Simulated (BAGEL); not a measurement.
# SiH2F− (SMILES F[SiH2-]) at PBE0/cc-pVTZ (density fitting with qzvpp-jkfit)

Aim: the energy change on altering one bond length of SiH2F− at PBE0/cc-pVTZ (density fitting with qzvpp-jkfit), from 2 runs. 

The results are computed with BAGEL 1.2.2.

6 further runs of the same task are left out: 6 set aside as unsound or not needed.

**1. Starting point**

The species is SiH2F− (4 atoms), meant as a singlet with charge -1. SMILES: `F[SiH2-]`. The coordinates come from a GFN2-xTB relaxation.

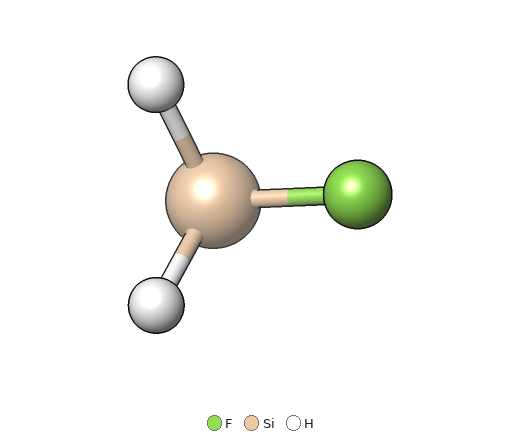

Viewed from a chosen angle; fluorine green, silicon light orange, hydrogen white.

**2. A single-point energy at PBE0/cc-pVTZ (density fitting with qzvpp-jkfit)**

input.json

```json
{ "bagel": [

{
  "title": "molecule",
  "basis": "cc-pvtz.json",
  "df_basis": "qzvpp-jkfit",
  "angstrom": true,
  "geometry": [
    { "atom": "F", "xyz": [       1.224230,       0.690850,      -0.383870 ] },
    { "atom": "Si", "xyz": [      -0.114010,      -0.391590,      -0.440070 ] },
    { "atom": "H", "xyz": [      -1.185360,       0.658330,      -0.143280 ] },
    { "atom": "H", "xyz": [       0.075140,      -0.957590,       0.967210 ] }
  ]
},

{
  "title": "ks",
  "xc_func": "pbe0",
  "charge": -1
},

{
  "title": "print",
  "file": "orbitals.molden",
  "orbitals": true
}

]}
```

The basis set cc-pVTZ is read from a file made from the Basis Set Exchange's data (not shown).

Run with:

```console
$ BAGEL_NUM_THREADS=1 BAGEL input.json > input.out
```

The program printed:

```text
* using 1 threads per process

  ===============================================================
  ===============================================================

  *** Geometry ***

  { "atom" : "F", "xyz" : [      2.313459,      1.305517,     -0.725409 ] },
  { "atom" : "Si", "xyz" : [     -0.215448,     -0.739998,     -0.831612 ] },
  { "atom" : "H", "xyz" : [     -2.240006,      1.244063,     -0.270760 ] },
  { "atom" : "H", "xyz" : [      0.141994,     -1.809583,      1.827762 ] },

  Number of auxiliary basis functions:      241

  Since a DF basis is specified, we compute 2- and 3-index integrals:
    o Being stored without compression. Storage requirement is 0.016 GB

  Number of basis functions:       92
  Number of electrons      :       25

    * METHOD: MOLECULE                             0.06

  *** Kohn-Sham DFT ***

    * Removing 4801 points whose weight is below 1.00e-10
    * Grid points: 54823

  === Nuclear Repulsion ===
    52.5694506302

       - DIIS with orbital gradients will be used.

  === KS iteration (pbe0 / cc-pvtz.json) ===
      0       -358.80452662          0.12340979           0.12
      1       -356.25079268          0.19757666           0.12
      2       -364.63438848          0.21021136           0.12
      3       -388.40045500          0.05830570           0.12
      4       -390.27333273          0.01698029           0.12
      5       -390.05754586          0.03207028           0.12
      6       -390.39193383          0.00503167           0.12
      7       -390.40206444          0.00024571           0.12
      8       -390.40208889          0.00005754           0.12
      9       -390.40209023          0.00001250           0.12
     10       -390.40209031          0.00000258           0.12
     11       -390.40209031          0.00000059           0.12
     12       -390.40209031          0.00000017           0.12
     13       -390.40209031          0.00000003           0.12
     14       -390.40209031          0.00000001           0.12
    * SCF iteration converged.

    * Permanent dipole moment:
           (   -0.400944,    -0.394838,    -0.120646) a.u.

    * METHOD: KS                                   2.01

    * METHOD: PRINT                                0.02

  ===============================================================
```

Run time: 2.2 s. Hardware: 1 thread of Arm Neoverse V2, shared host; peak memory 0.25 GiB.

**3. The distorted shape**

dft.json

```json
{ "bagel" : [

{
  "title" : "molecule",
  "basis" : "cc-pvtz.json",
  "df_basis" : "qzvpp-jkfit",
  "angstrom" : "true",
  "geometry" : [
    { "atom" : "F", "xyz" : [    1.893357,    1.232076,   -0.355770 ] },
    { "atom" : "Si", "xyz" : [   -0.114010,   -0.391590,   -0.440070 ] },
    { "atom" : "H", "xyz" : [   -1.185360,    0.658330,   -0.143280 ] },
    { "atom" : "H", "xyz" : [    0.075140,   -0.957590,    0.967210 ] }
  ]
},
{ "title" : "ks", "xc_func" : "pbe0", "charge" : -1 },
{ "title" : "print", "file" : "orbitals.molden", "orbitals" : "true" }

]}
```

The basis set cc-pVTZ is read from a file made from the Basis Set Exchange's data (not shown).

Run with:

```console
$ BAGEL_NUM_THREADS=1 BAGEL dft.json > dft.out
```

The program printed:

```text
* using 1 threads per process

  ===============================================================
  ===============================================================

  *** Geometry ***

  { "atom" : "F", "xyz" : [      3.577926,      2.328286,     -0.672308 ] },
  { "atom" : "Si", "xyz" : [     -0.215448,     -0.739998,     -0.831612 ] },
  { "atom" : "H", "xyz" : [     -2.240006,      1.244063,     -0.270760 ] },
  { "atom" : "H", "xyz" : [      0.141994,     -1.809583,      1.827762 ] },

  Number of auxiliary basis functions:      241

  Since a DF basis is specified, we compute 2- and 3-index integrals:
    o Being stored without compression. Storage requirement is 0.016 GB

  Number of basis functions:       92
  Number of electrons      :       25

    * METHOD: MOLECULE                             0.06

  *** Kohn-Sham DFT ***

    * Removing 4059 points whose weight is below 1.00e-10
    * Grid points: 55565

  === Nuclear Repulsion ===
    38.7648079405

       - DIIS with orbital gradients will be used.

  === KS iteration (pbe0 / cc-pvtz.json) ===
      0       -359.35114386          0.10951028           0.12
      1       -357.99622909          0.17396496           0.12
      2       -361.52052373          0.08655353           0.12
      3       -361.01547496          0.10604687           0.12
      4       -390.09231224          0.02368808           0.12
      5       -390.29914969          0.00929327           0.12
      6       -390.26753898          0.01162622           0.12
      7       -390.24361084          0.01382613           0.13
      8       -390.32290925          0.00360452           0.12
      9       -390.32929148          0.00081311           0.12
     10       -390.32966631          0.00006198           0.12
     11       -390.32966854          0.00001189           0.12
     12       -390.32966859          0.00000244           0.12
     13       -390.32966860          0.00000081           0.12
     14       -390.32966860          0.00000018           0.12
     15       -390.32966860          0.00000014           0.12
     16       -390.32966860          0.00000006           0.12
     17       -390.32966860          0.00000000           0.12
    * SCF iteration converged.

    * Permanent dipole moment:
           (    0.841559,     0.562893,    -0.137036) a.u.

    * METHOD: KS                                   2.40

    * METHOD: PRINT                                0.02

  ===============================================================
```

Wall time 2.6 s (1 thread of Arm Neoverse V2, shared host); peak memory 0.25 GiB.

**4. What came out**

At PBE0/cc-pVTZ (density fitting with qzvpp-jkfit):

```
                                                              quantity          value
                                             first shape: total energy  -390.40209 Eh
                                              first shape: HOMO energy        0.67 eV
                                              first shape: LUMO energy        5.89 eV
    first shape: HOMO–LUMO gap (to an unbound level, set by the basis)        5.22 eV
                                         distorted shape: total energy  -390.32967 Eh
                                          distorted shape: HOMO energy       -0.82 eV
                                          distorted shape: LUMO energy        3.42 eV
distorted shape: HOMO–LUMO gap (to an unbound level, set by the basis)        4.24 eV
    energy change with the F1–Si2 bond stretched from 1.722 to 2.583 Å       1.971 eV
```

With the F1–Si2 bond stretched from 1.722 to 2.583 Å the energy rises by 1.97 eV (190 kJ/mol). The first shape isn't relaxed at this level, so the change isn't measured from a minimum. The HOMO (first shape) lies at positive energy, 0.67 eV; only total energies tell whether the electron is bound.
